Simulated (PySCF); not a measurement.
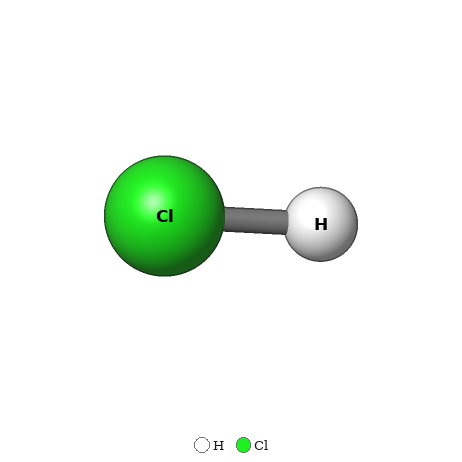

The geometry was computed by an optimisation with PBE0-D4/def2-TZVP. No frequency run is at hand to confirm it as a minimum. Properties computed with RHF-CCSD(T), frozen core/def2-TZVPP, density fitting (PySCF 2.14.0).

### Estimate the T1 diagnostic.

0.006.

Timing: the CCSD(T)/def2-TZVPP run behind this (2 atoms in its input) took 7.4 s of wall time on 4 threads of AMD EPYC. The host was shared with other jobs.
